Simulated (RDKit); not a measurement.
**CH$_{5}$NSi$_{2}$: geometry relaxation**

System: CH$_{5}$NSi$_{2}$.
Method: UFF (RDKit 2026.09.1).

The geometry comes from this level: GFN2-xTB.

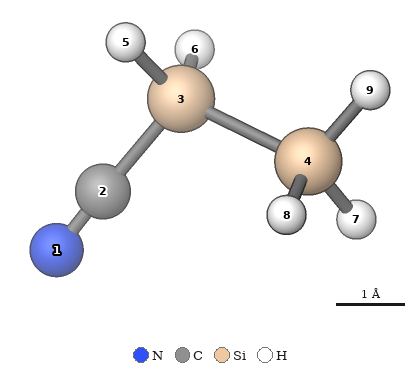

*The structure as given in the input (ball-and-stick view, seen at a tilt; atoms are numbered from 1 in the order of the input).*

Bond lengths as drawn: C–N 1.15 Å, C–Si 1.87 Å, H–Si 1.46 to 1.47 Å and Si–Si 2.31 Å.

Key numbers:

```tsv
quantity	value
outcome	converged
total energy	−0.000788 hartree
hardware	1 thread of Arm Neoverse V2, 24 GiB of memory available, shared host
peak memory	0.073 GiB
```

Input (job.py):
```python
# UFF minimise with RDKit
import json
import numpy as np
from rdkit import Chem
from rdkit.Chem import AllChem

m = Chem.MolFromMolFile("mol.sdf", removeHs=False)
symbols = [a.GetSymbol() for a in m.GetAtoms()]
start = m.GetConformer().GetPositions().copy()

ff = AllChem.UFFGetMoleculeForceField(m)
e0 = ff.CalcEnergy()
print(f"start   E = {e0:.5f} kcal/mol")
path, flag, n = [], 1, 0
while flag and n < 2000:
    flag = ff.Minimize(maxIts=20, forceTol=0.0001)
    n += 20
    path.append((n, ff.CalcEnergy(), m.GetConformer().GetPositions().tolist()))
    print(f"{n:5d}   E = {path[-1][1]:.5f} kcal/mol")
print("converged" if flag == 0 else "iteration limit reached")
final = m.GetConformer().GetPositions()
for a, p in zip(symbols, final):
    print(f"{a:<2} {p[0]:11.5f} {p[1]:11.5f} {p[2]:11.5f}")
print(f"energy gained {e0 - path[-1][1]:.4f} kcal/mol")
json.dump(dict(symbols=symbols, start=start.tolist(), start_energy=e0, energy=path[-1][1], final=final.tolist(), path=path, success=flag == 0), open("results.json", "w"))
```

File mol.sdf:
```

     RDKit          3D

  9  8  0  0  0  0  0  0  0  0999 V2000
    2.7681   -0.9203   -0.9806 N   0  0  0  0  0  0  0  0  0  0  0  0
    1.9058   -0.2323   -0.6695 C   0  0  0  0  0  0  0  0  0  0  0  0
    0.4648    0.8374   -0.1553 Si  0  0  0  0  0  4  0  0  0  0  0  0
   -1.2961   -0.5370    0.4498 Si  0  0  0  0  0  4  0  0  0  0  0  0
    0.2465    1.6943   -1.3278 H   0  0  0  0  0  0  0  0  0  0  0  0
    1.0293    1.6742    0.9112 H   0  0  0  0  0  0  0  0  0  0  0  0
   -0.9536   -1.3892    1.5896 H   0  0  0  0  0  0  0  0  0  0  0  0
   -1.7124   -1.4033   -0.6538 H   0  0  0  0  0  0  0  0  0  0  0  0
   -2.4525    0.2762    0.8364 H   0  0  0  0  0  0  0  0  0  0  0  0
  2  1  3  0
  3  2  1  0
  4  3  1  0
  5  3  1  0
  6  3  1  0
  7  4  1  0
  8  4  1  0
  9  4  1  0
M  END
$$$$
```

Run as:
```bash
python job.py
```

Output:
```
start   E = 3.00393 kcal/mol
   20   E = -0.48411 kcal/mol
   40   E = -0.49429 kcal/mol
   60   E = -0.49432 kcal/mol
   80   E = -0.49432 kcal/mol
converged
N      2.75639    -0.96864    -0.96535
C      1.87446    -0.28706    -0.65486
Si     0.49006     0.78173    -0.16749
Si    -1.24622    -0.48755     0.43242
H      0.10501     1.63406    -1.30200
H      0.89620     1.62421     0.96704
H     -0.85798    -1.34086     1.56517
H     -1.64870    -1.33108    -0.70268
H     -2.36933     0.37519     0.82774
energy gained 3.4982 kcal/mol
```

Trajectory as extended XYZ (Å, eV, eV/Å), 4 frames, from step=20 to step=80:
```
9
Properties=species:S:1:pos:R:3 step=20 energy=-0.02099
N     2.7557   -0.9640   -0.9707
C     1.8729   -0.2848   -0.6566
Si    0.4874    0.7805   -0.1695
Si   -1.2473   -0.4883    0.4359
H     0.1112    1.6403   -1.3008
H     0.8979    1.6167    0.9703
H    -0.8603   -1.3420    1.5680
H    -1.6462   -1.3406   -0.6934
H    -2.3716    0.3821    0.8168
9
Properties=species:S:1:pos:R:3 step=40 energy=-0.02143
N     2.7559   -0.9687   -0.9669
C     1.8743   -0.2871   -0.6557
Si    0.4902    0.7816   -0.1672
Si   -1.2463   -0.4874    0.4325
H     0.1050    1.6350   -1.3009
H     0.8968    1.6231    0.9680
H    -0.8587   -1.3391    1.5667
H    -1.6469   -1.3326   -0.7020
H    -2.3705    0.3751    0.8255
9
Properties=species:S:1:pos:R:3 step=60 energy=-0.02144
N     2.7564   -0.9687   -0.9654
C     1.8744   -0.2871   -0.6549
Si    0.4900    0.7817   -0.1675
Si   -1.2462   -0.4876    0.4324
H     0.1049    1.6341   -1.3019
H     0.8962    1.6242    0.9670
H    -0.8580   -1.3408    1.5652
H    -1.6486   -1.3311   -0.7027
H    -2.3693    0.3752    0.8277
9
Properties=species:S:1:pos:R:3 step=80 energy=-0.02144
N     2.7564   -0.9686   -0.9654
C     1.8745   -0.2871   -0.6549
Si    0.4901    0.7817   -0.1675
Si   -1.2462   -0.4875    0.4324
H     0.1050    1.6341   -1.3020
H     0.8962    1.6242    0.9670
H    -0.8580   -1.3409    1.5652
H    -1.6487   -1.3311   -0.7027
H    -2.3693    0.3752    0.8277
```

Time and hardware: the RDKit run behind this (9 atoms in its input) needed 0.16 s on one thread of Arm Neoverse V2. The machine was shared with other jobs.
